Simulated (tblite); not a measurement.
Run report: C$_{4}$H$_{12}$OSSi, frequency calculation

C$_{4}$H$_{12}$OSSi, SMILES CCS[SiH2]COC, computed with GFN2-xTB harmonic vibrations, gas phase (tblite 0.8.0).

It belongs to a series of runs on one base structure; here: H on S replaced by C2H5.

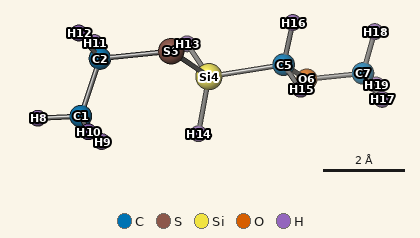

Fig. 1: The structure as given in the input (ball-and-stick view, seen at a tilt; atoms are numbered from 1 in the order of the input). Bond lengths as drawn: C–C 1.51 Å, C–H 1.09 to 1.10 Å, C–O 1.40 to 1.41 Å, C–S 1.83 Å, C–Si 1.89 Å, H–Si 1.46 Å and S–Si 2.14 Å.

Summary:

- outcome: converged
- total energy: −645.8097 eV
- zero-point energy: 94.8060 kcal/mol
- hardware: 1 CPU thread, shared host
- wall time: 0.81 s
- peak memory: 0.24 GiB

Input:
```
{"job": {"kind": "ir", "xc": "GFN2-xTB", "basis": "xTB"}, "charge": 0, "multiplicity": 1}
C      3.511730     0.482578    -0.549395
C      2.885958    -0.841802    -0.163082
S      1.446805    -0.634476     0.952277
Si    -0.086130    -0.111443    -0.449481
C     -1.704431    -0.031537     0.530927
O     -2.698999     0.245272    -0.432464
C     -3.986702     0.354773     0.117276
H      4.400530     0.308061    -1.152583
H      2.812657     1.085347    -1.123490
H      3.797731     1.036013     0.341389
H      2.549277    -1.396247    -1.037208
H      3.590157    -1.452903     0.399163
H     -0.132242    -1.158026    -1.468247
H      0.200798     1.186911    -1.058447
H     -1.685239     0.755398     1.297663
H     -1.924794    -0.975195     1.048995
H     -4.038497     1.177844     0.841122
H     -4.280742    -0.574293     0.621591
H     -4.667672     0.552974    -0.708305
```

The first line tells a small driver script what to run in tblite; the rest is the geometry in Å.

Launched with:
```bash
OMP_NUM_THREADS=1 python <driver script> task.json out
```

The program's output:
```
mode    cm-1     km/mol
  1      27.1      1.50
  2      44.2      1.13
  3      66.1      4.09
  4      80.1      5.27
  5      94.5      2.96
  6     167.8      0.55
  7     205.5      2.58
  8     225.1      4.22
  9     231.2      0.27
 10     318.6      1.75
 11     376.4      6.94
 12     458.8     56.86
 13     528.6     58.90
 14     557.9      3.93
 15     676.0      1.44
 16     706.5    401.43
 17     777.0    161.83
 18     789.9     49.77
 19     795.2     45.77
 20     806.4     33.72
 21     978.4     47.06
 22    1017.3      7.73
 23    1032.8      1.33
 24    1082.5      1.57
 25    1102.6     80.76
 26    1133.6      1.20
 27    1156.3      8.31
 28    1193.6     24.61
 29    1228.9      0.51
 30    1257.6     23.36
 31    1297.4      3.18
 32    1402.7      8.64
 33    1405.7      3.07
 34    1452.0      0.55
 35    1469.1      5.14
 36    1484.7     11.68
 37    1485.1      4.65
 38    1492.9      0.45
 39    1494.6      1.78
 40    2252.6    323.20
 41    2276.7    123.99
 42    2849.6     66.12
 43    2884.1     54.13
 44    2894.3     55.68
 45    2918.0     55.89
 46    2991.7     14.17
 47    3006.2      3.89
 48    3024.4     29.46
 49    3025.5     29.65
 50    3045.4     26.60
 51    3049.1     12.46
```

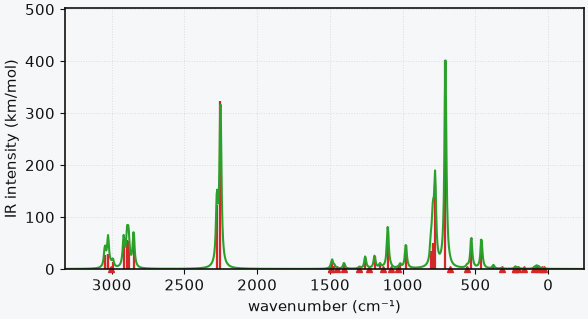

Fig. 2: Harmonic infrared spectrum, unscaled: sticks (degenerate modes added up, dark ones marked on the axis) with a Lorentzian envelope of 16 cm⁻¹ full width, scaled to the tallest stick. 51 modes from 27 to 3049 cm⁻¹, none imaginary. The strongest line is at 706 cm⁻¹ (401 km/mol).

Hardware: one thread of Arm Neoverse V1. The machine was shared with other jobs.
